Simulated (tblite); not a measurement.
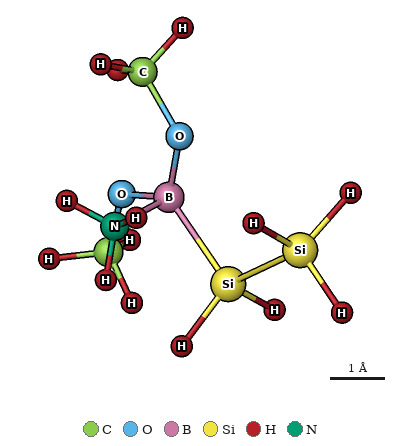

The input geometry (ball-and-stick view, seen at a tilt).

Geometry relaxation of C2H14BNO2Si2

C2H14BNO2Si2, computed with GFN2-xTB geometry optimisation, gas phase (tblite 0.8.0).

## The input
```
{"job": {"kind": "relax", "xc": "GFN2-xTB", "basis": "xTB"}, "charge": 0, "multiplicity": 1}
C     -2.714200    -0.196300     0.574300
O     -1.643700     0.692800     0.542000
B     -0.335600     0.298000     0.312600
O      0.614000     1.266700     0.250500
C      0.371000     2.623000     0.488600
Si     0.282000    -1.601700    -0.045500
Si     2.601000    -1.529800    -0.451200
H     -3.310300    -0.000800     1.494300
H     -2.409700    -1.254800     0.564900
H     -3.378400    -0.004600    -0.292400
H      0.942200     3.191300    -0.274900
H      0.714200     2.908500     1.481000
H     -0.705100     2.873400     0.402300
H      0.016700    -2.501900     1.122400
H     -0.412200    -2.202700    -1.212400
H      3.159800    -2.903100    -0.630000
H      3.310600    -0.905600     0.721500
H      2.878600    -0.734100    -1.666800
N      0.122800    -0.039600     1.833400
H     -0.236000    -0.940700     2.135600
H      1.131700    -0.077500     1.892800
H     -0.199700     0.665400     2.482200
```

The first line tells a small driver script what to run in tblite; the rest is the geometry in Å.

Run on 1 CPU thread, shared host.

Run as:
```bash
OMP_NUM_THREADS=1 python <driver script> task.json out
```

## Output
```
step      E/eV     max force
  0    -738.10363    4.707
  1    -738.64762    2.138
  2    -738.97380    1.241
  3    -739.16586    1.057
  4    -739.28189    0.905
  5    -739.39103    0.783
  6    -739.47115    0.813
  7    -739.55174    0.828
  8    -739.62989    0.659
  9    -739.68509    0.608
 10    -739.72481    0.540
 11    -739.75624    0.463
 12    -739.78742    0.534
 13    -739.81985    0.582
 14    -739.85363    0.654
 15    -739.88210    0.513
 16    -739.89900    0.299
 17    -739.90787    0.211
 18    -739.91515    0.227
 19    -739.92178    0.219
 20    -739.92869    0.206
 21    -739.93493    0.201
 22    -739.93963    0.167
 23    -739.94326    0.112
 24    -739.94617    0.131
 25    -739.94844    0.119
 26    -739.95010    0.106
 27    -739.95139    0.110
 28    -739.95294    0.128
 29    -739.95525    0.144
 30    -739.95813    0.156
 31    -739.96089    0.139
 32    -739.96306    0.108
 33    -739.96496    0.101
 34    -739.96724    0.126
 35    -739.96952    0.120
 36    -739.97107    0.093
 37    -739.97212    0.072
 38    -739.97307    0.082
 39    -739.97422    0.105
 40    -739.97541    0.090
 41    -739.97638    0.065
 42    -739.97727    0.071
 43    -739.97835    0.090
 44    -739.97976    0.126
 45    -739.98123    0.118
 46    -739.98238    0.072
 47    -739.98318    0.065
 48    -739.98383    0.068
 49    -739.98442    0.063
 50    -739.98490    0.058
 51    -739.98531    0.053
 52    -739.98577    0.060
 53    -739.98631    0.070
 54    -739.98686    0.068
 55    -739.98732    0.052
 56    -739.98771    0.047
 57    -739.98808    0.040
 58    -739.98841    0.038
 59    -739.98871    0.036
 60    -739.98901    0.036
 61    -739.98937    0.041
 62    -739.98976    0.044
 63    -739.99006    0.036
 64    -739.99027    0.030
 65    -739.99047    0.043
 66    -739.99078    0.055
 67    -739.99130    0.048
 68    -739.99185    0.048
 69    -739.99238    0.053
 70    -739.99298    0.050
 71    -739.99360    0.055
 72    -739.99410    0.050
 73    -739.99449    0.040
 74    -739.99489    0.044
 75    -739.99538    0.068
 76    -739.99612    0.083
 77    -739.99700    0.063
 78    -739.99822    0.063
 79    -739.99854    0.060
 80    -739.99923    0.048
 81    -739.99970    0.051
 82    -740.00035    0.068
 83    -740.00118    0.088
 84    -740.00189    0.078
 85    -740.00223    0.066
 86    -740.00259    0.044
 87    -740.00277    0.037
 88    -740.00302    0.027
 89    -740.00322    0.024
 90    -740.00338    0.026
 91    -740.00357    0.025
 92    -740.00383    0.032
 93    -740.00408    0.037
 94    -740.00425    0.027
 95    -740.00436    0.021
 96    -740.00445    0.023
 97    -740.00455    0.029
 98    -740.00468    0.044
 99    -740.00483    0.044
100    -740.00501    0.038
101    -740.00525    0.035
102    -740.00565    0.056
103    -740.00615    0.076
104    -740.00667    0.085
105    -740.00707    0.062
106    -740.00741    0.043
107    -740.00772    0.043
108    -740.00805    0.058
109    -740.00839    0.066
110    -740.00875    0.053
111    -740.00906    0.033
112    -740.00927    0.032
113    -740.00946    0.044
114    -740.00969    0.042
115    -740.00994    0.051
116    -740.01016    0.041
117    -740.01034    0.031
118    -740.01048    0.025
119    -740.01061    0.025
120    -740.01070    0.025
121    -740.01076    0.022
122    -740.01082    0.023
123    -740.01088    0.017
124    -740.01095    0.019
125    -740.01101    0.016
126    -740.01109    0.017
127    -740.01117    0.022
128    -740.01127    0.028
129    -740.01137    0.025
130    -740.01143    0.014
131    -740.01148    0.013
132    -740.01152    0.017
133    -740.01158    0.023
134    -740.01166    0.024
135    -740.01175    0.026
136    -740.01185    0.021
137    -740.01197    0.030
138    -740.01211    0.037
139    -740.01227    0.037
140    -740.01242    0.029
141    -740.01256    0.024
142    -740.01268    0.027
143    -740.01280    0.024
144    -740.01287    0.015
145    -740.01292    0.012
146    -740.01295    0.014
147    -740.01302    0.018
148    -740.01309    0.027
149    -740.01317    0.035
150    -740.01326    0.035
151    -740.01337    0.026
152    -740.01350    0.034
153    -740.01362    0.028
154    -740.01371    0.017
155    -740.01379    0.026
156    -740.01386    0.032
157    -740.01396    0.031
158    -740.01407    0.017
159    -740.01411    0.015
160    -740.01415    0.014
161    -740.01418    0.015
162    -740.01421    0.010
163    -740.01424    0.011
164    -740.01427    0.014
165    -740.01432    0.024
166    -740.01439    0.028
167    -740.01447    0.024
168    -740.01454    0.018
169    -740.01459    0.022
170    -740.01464    0.020
171    -740.01469    0.024
172    -740.01476    0.028
173    -740.01484    0.024
174    -740.01490    0.016
175    -740.01494    0.014
176    -740.01497    0.011
177    -740.01500    0.016
178    -740.01506    0.018
179    -740.01512    0.019
180    -740.01520    0.019
181    -740.01526    0.023
182    -740.01533    0.026
183    -740.01539    0.025
184    -740.01545    0.036
185    -740.01551    0.026
186    -740.01555    0.013
187    -740.01558    0.011
188    -740.01560    0.012
189    -740.01565    0.017
190    -740.01569    0.019
191    -740.01574    0.017
192    -740.01579    0.020
193    -740.01587    0.028
194    -740.01598    0.031
195    -740.01610    0.054
196    -740.01630    0.040
197    -740.01649    0.034
198    -740.01668    0.038
199    -740.01675    0.032
200    -740.01690    0.023
201    -740.01690    0.069
202    -740.01704    0.017
203    -740.01710    0.017
204    -740.01722    0.014
205    -740.01725    0.020
206    -740.01732    0.016
207    -740.01736    0.012
208    -740.01740    0.014
209    -740.01742    0.014
210    -740.01745    0.021
211    -740.01750    0.024
212    -740.01764    0.028
213    -740.01778    0.027
214    -740.01796    0.027
215    -740.01810    0.046
216    -740.01820    0.069
217    -740.01850    0.028
218    -740.01879    0.025
219    -740.01947    0.064
220    -740.01979    0.043
221    -740.02032    0.079
222    -740.02079    0.045
223    -740.02095    0.145
224    -740.02152    0.071
225    -740.02192    0.101
226    -740.02245    0.105
227    -740.02198    0.197
228    -740.02320    0.042
229    -740.02349    0.051
230    -740.02397    0.093
231    -740.02415    0.059
232    -740.02427    0.031
233    -740.02434    0.023
234    -740.02442    0.014
235    -740.02446    0.018
236    -740.02450    0.025
237    -740.02454    0.028
238    -740.02460    0.030
239    -740.02467    0.025
240    -740.02475    0.025
241    -740.02483    0.024
242    -740.02493    0.030
243    -740.02505    0.030
244    -740.02522    0.036
245    -740.02540    0.042
246    -740.02564    0.040
247    -740.02591    0.040
248    -740.02631    0.046
249    -740.02672    0.063
250    -740.02715    0.059
251    -740.02745    0.037
252    -740.02762    0.043
253    -740.02786    0.033
254    -740.02800    0.028
255    -740.02813    0.025
256    -740.02824    0.027
257    -740.02836    0.027
258    -740.02848    0.024
259    -740.02862    0.020
260    -740.02873    0.023
261    -740.02880    0.021
262    -740.02886    0.021
263    -740.02890    0.024
264    -740.02894    0.017
265    -740.02898    0.016
266    -740.02901    0.015
267    -740.02906    0.017
268    -740.02911    0.018
269    -740.02916    0.022
270    -740.02919    0.016
271    -740.02921    0.013
272    -740.02923    0.010
273    -740.02925    0.007
```

## Trajectory as extended XYZ (Å, eV, eV/Å), 5 of the 274 frames kept, from step=0 to step=273
```
22
Properties=species:S:1:pos:R:3:forces:R:3 step=0 energy=-738.10363
C    -2.7142   -0.1963    0.5743   -0.6470   0.2430   0.0120
O    -1.6437    0.6928    0.5420   -1.5610   0.5280  -0.5200
B    -0.3356    0.2980    0.3126   -0.3060  -2.1110   0.1410
O     0.6140    1.2667    0.2505    1.8850   2.7120  -2.5970
C     0.3710    2.6230    0.4886   -0.2720   0.4200  -0.8300
Si    0.2820   -1.6017   -0.0455    0.3300   0.3270  -2.2500
Si    2.6010   -1.5298   -0.4512   -0.3690  -0.1860   0.1710
H    -3.3103   -0.0008    1.4943    0.2970  -0.1360  -0.3740
H    -2.4097   -1.2548    0.5649    0.0060   0.2260  -0.0430
H    -3.3784   -0.0046   -0.2924    0.2020  -0.1860   0.2530
H     0.9422    3.1913   -0.2749   -0.2960  -0.0150   0.4060
H     0.7142    2.9085    1.4810    0.1300   0.0630   0.2180
H    -0.7051    2.8734    0.4023    0.4640  -0.1500  -0.0100
H     0.0167   -2.5019    1.1224   -0.0880  -0.1870  -0.2580
H    -0.4122   -2.2027   -1.2124    0.1590  -0.4040   0.2190
H     3.1598   -2.9031   -0.6300   -0.0330   0.5090   0.0540
H     3.3106   -0.9056    0.7215   -0.1320  -0.2250  -0.4360
H     2.8786   -0.7341   -1.6668    0.0650  -0.2250   0.3550
N     0.1228   -0.0396    1.8334    0.1230  -1.7660   4.3610
H    -0.2360   -0.9407    2.1356   -0.1290  -0.0260   0.7230
H     1.1317   -0.0775    1.8928    0.3350   0.0850   0.0550
H    -0.1997    0.6654    2.4822   -0.1650   0.5030   0.3490
22
Properties=species:S:1:pos:R:3:forces:R:3 step=68 energy=-739.99185
C    -2.7760   -0.1597    0.5020    0.0250   0.0020  -0.0050
O    -1.6793    0.7056    0.4151   -0.0180   0.0420  -0.0120
B    -0.4162    0.3128    0.1005   -0.0250   0.0050  -0.0010
O     0.5380    1.2699   -0.0173   -0.0280   0.0110  -0.0280
C     0.3092    2.6463    0.1870    0.0150  -0.0130   0.0160
Si    0.2601   -1.4791   -0.3320    0.0120  -0.0200   0.0010
Si    2.5609   -1.5159   -0.5050   -0.0020   0.0050   0.0000
H    -3.2759    0.0008    1.4615    0.0140   0.0030  -0.0350
H    -2.4659   -1.2054    0.4251   -0.0210  -0.0110   0.0050
H    -3.4756    0.0669   -0.3091    0.0020  -0.0060   0.0370
H     0.8692    3.1965   -0.5732   -0.0380   0.0010   0.0210
H     0.6760    2.9321    1.1770   -0.0080   0.0030  -0.0090
H    -0.7548    2.8812    0.1171    0.0420   0.0080  -0.0090
H    -0.1680   -2.5642    0.5792   -0.0010   0.0010   0.0020
H    -0.2930   -2.0036   -1.6104    0.0230   0.0100   0.0100
H     3.1253   -2.8616   -0.6547    0.0040  -0.0200   0.0220
H     3.2496   -0.9502    0.6639    0.0000  -0.0150   0.0120
H     3.1017   -0.7725   -1.6476   -0.0150   0.0180  -0.0140
N     0.2693   -0.2836    2.6914   -0.0130   0.0180   0.0060
H     0.0456   -1.0192    3.3496    0.0460  -0.0110  -0.0060
H     1.2709   -0.1399    2.6925   -0.0150  -0.0290   0.0100
H    -0.1714    0.5688    3.0126   -0.0010  -0.0010  -0.0240
22
Properties=species:S:1:pos:R:3:forces:R:3 step=136 energy=-740.01185
C    -2.8177   -0.0964    0.5296   -0.0010  -0.0120   0.0000
O    -1.7256    0.7683    0.3909   -0.0090   0.0040   0.0070
B    -0.4711    0.3775    0.0346   -0.0090   0.0100  -0.0070
O     0.4696    1.3445   -0.0970   -0.0020   0.0080  -0.0130
C     0.2318    2.7202    0.1058    0.0000   0.0060   0.0030
Si    0.2273   -1.4253   -0.3172    0.0110   0.0050   0.0170
Si    2.5301   -1.5281   -0.2830    0.0000   0.0060  -0.0060
H    -3.2432    0.0289    1.5289    0.0070   0.0080   0.0000
H    -2.5237   -1.1395    0.3907   -0.0040  -0.0160  -0.0020
H    -3.5778    0.1643   -0.2121    0.0070   0.0070  -0.0030
H     0.7757    3.2755   -0.6607   -0.0020  -0.0050  -0.0010
H     0.6062    3.0121    1.0908    0.0020  -0.0010   0.0050
H    -0.8331    2.9494    0.0459    0.0030  -0.0040  -0.0030
H    -0.3446   -2.5111    0.5058    0.0010  -0.0020   0.0060
H    -0.1801   -1.9047   -1.6673   -0.0060  -0.0010  -0.0140
H     3.0690   -2.8906   -0.3702   -0.0090   0.0060   0.0020
H     3.1650   -0.9634    0.9170    0.0090  -0.0040  -0.0040
H     3.1539   -0.8087   -1.4004    0.0090  -0.0100   0.0030
N     0.5136   -0.5614    2.5676   -0.0060  -0.0120   0.0150
H     0.4828   -1.2108    3.3435   -0.0020  -0.0130  -0.0050
H     1.4395   -0.1566    2.5328    0.0140   0.0110  -0.0090
H    -0.1478    0.1820    2.7490   -0.0120   0.0100   0.0070
22
Properties=species:S:1:pos:R:3:forces:R:3 step=205 energy=-740.01725
C    -2.7999   -0.0631    0.5549   -0.0020   0.0000  -0.0070
O    -1.7206    0.8134    0.3965    0.0030  -0.0070   0.0060
B    -0.4636    0.4433    0.0262    0.0060   0.0050  -0.0010
O     0.4488    1.4329   -0.1351    0.0080   0.0050   0.0050
C     0.1710    2.8037    0.0539    0.0030  -0.0050   0.0000
Si    0.2472   -1.3574   -0.3133   -0.0020   0.0010  -0.0020
Si    2.5386   -1.5813   -0.2139   -0.0040   0.0080  -0.0030
H    -3.2157    0.0676    1.5580    0.0030  -0.0050  -0.0090
H    -2.4994   -1.1050    0.4181    0.0020   0.0030   0.0100
H    -3.5701    0.1861   -0.1803   -0.0090  -0.0010   0.0020
H     0.7236    3.3677   -0.7002   -0.0060  -0.0090   0.0040
H     0.5072    3.1113    1.0482   -0.0060  -0.0100  -0.0080
H    -0.8976    3.0039   -0.0390    0.0130   0.0030   0.0000
H    -0.3785   -2.4503    0.4646   -0.0040   0.0060   0.0000
H    -0.1278   -1.8088   -1.6855   -0.0010   0.0040  -0.0010
H     2.9691   -2.9789   -0.0838    0.0020   0.0040   0.0030
H     3.2089   -0.8917    0.8971   -0.0030   0.0060  -0.0020
H     3.2287   -1.0961   -1.4156   -0.0030  -0.0050   0.0050
N     0.5662   -0.6417    2.5170    0.0080   0.0060  -0.0100
H     0.8213   -1.4403    3.0831    0.0020  -0.0030   0.0090
H     1.3139    0.0377    2.5703   -0.0170  -0.0080  -0.0070
H    -0.2715   -0.2267    2.9036    0.0070   0.0010   0.0070
22
Properties=species:S:1:pos:R:3:forces:R:3 step=273 energy=-740.02925
C    -2.8053   -0.0036    0.5852   -0.0020  -0.0020  -0.0020
O    -1.7182    0.8607    0.4112   -0.0030  -0.0050  -0.0010
B    -0.4769    0.4765    0.0097    0.0030   0.0060   0.0010
O     0.4491    1.4554   -0.1501    0.0030   0.0060   0.0010
C     0.1888    2.8261    0.0590   -0.0020   0.0020   0.0010
Si    0.2166   -1.3183   -0.3883    0.0010  -0.0020  -0.0040
Si    2.4969   -1.5473   -0.1517    0.0010  -0.0010  -0.0050
H    -3.2652    0.2083    1.5540    0.0020  -0.0030  -0.0040
H    -2.4983   -1.0517    0.5475   -0.0020   0.0030   0.0030
H    -3.5419    0.1801   -0.2023   -0.0010   0.0020   0.0020
H     0.8486    3.3959   -0.5974   -0.0020  -0.0030   0.0030
H     0.3994    3.0902    1.0992    0.0000  -0.0030  -0.0020
H    -0.8533    3.0645   -0.1601    0.0020   0.0020   0.0000
H    -0.4640   -2.4420    0.2914   -0.0010  -0.0040   0.0040
H    -0.0888   -1.6785   -1.8030    0.0000   0.0010   0.0020
H     2.8985   -2.7072    0.6575   -0.0020   0.0020   0.0040
H     3.1681   -0.4069    0.4859    0.0020  -0.0010   0.0000
H     3.2094   -1.7357   -1.4211   -0.0010   0.0000   0.0000
N     0.5899   -0.8218    2.4743    0.0020   0.0000  -0.0010
H     1.2820   -1.4712    2.8245   -0.0010  -0.0030   0.0030
H     0.9824    0.1094    2.5171   -0.0010  -0.0010  -0.0020
H    -0.2182   -0.8570    3.0825    0.0010   0.0040  -0.0030
```

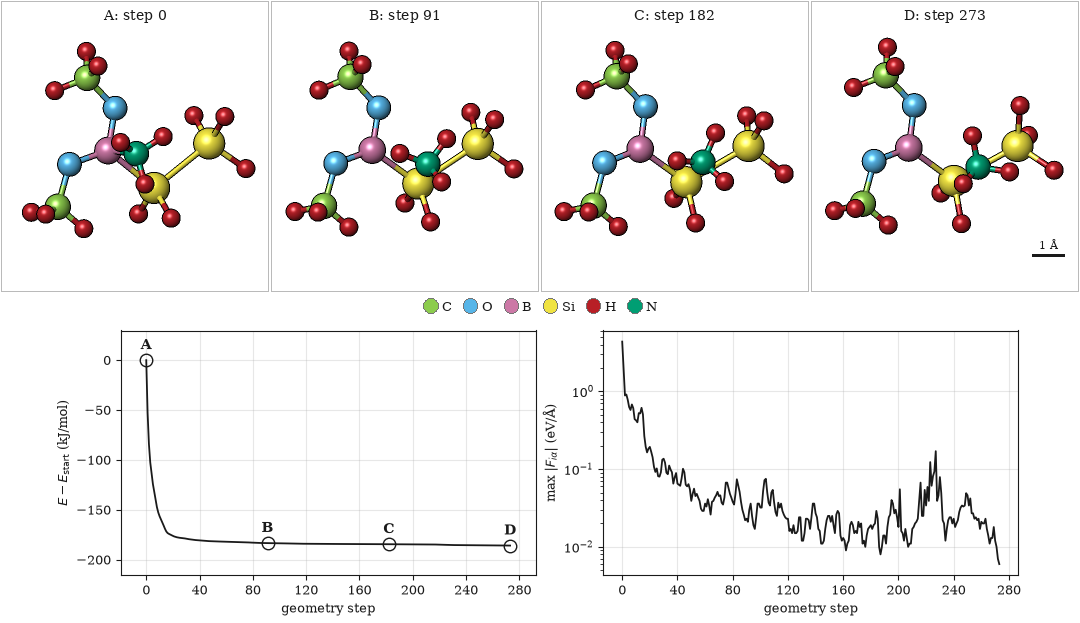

Frames of the relaxation (ball-and-stick view, seen at a tilt) above the curves, on which the letters mark them (steps are counted from 0).

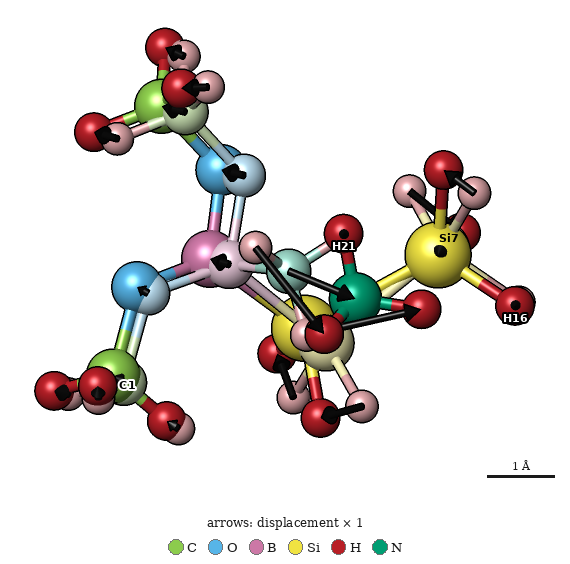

Start (faint) and end (solid) with the displacements as black arrows, at true length (ball-and-stick view, seen at a tilt). The two geometries are laid on each other by the best rigid fit. After 273 geometry steps the energy has fallen by 185.8 kJ/mol. Largest force component: 4.4 eV/Å at the start, 0.006 eV/Å at the end. The atom that moves furthest after the best rigid fit is H20 (1.79 Å). Largest moves by element: H 1.79 Å, N 1.15 Å, Si 0.49 Å, C 0.47 Å, O 0.47 Å, B 0.37 Å. Distances before and after: B3–N19 1.624 → 2.983 Å, B3–Si6 2.029 → 1.965 Å, Si6–Si7 2.355 → 2.304 Å, Si7–H17 1.506 → 1.469 Å. Bonds break: B3–N19 (1.62 → 2.98 Å). Among the angles that change: H14–Si6–H15 106.7° → 99.1°, B3–Si6–Si7 107.5° → 114.8°, H16–Si7–H18 109.0° → 104.0°. (Atoms are counted from 1 in the order of the input.)

## Key numbers

- outcome: converged
- total energy: −740.0293 eV
- wall time: 3.9 s
- peak memory: 0.33 GiB

## Notes

The bonding changed during the run.

Hardware used: one thread of Arm Neoverse V1. The machine was shared with other jobs.
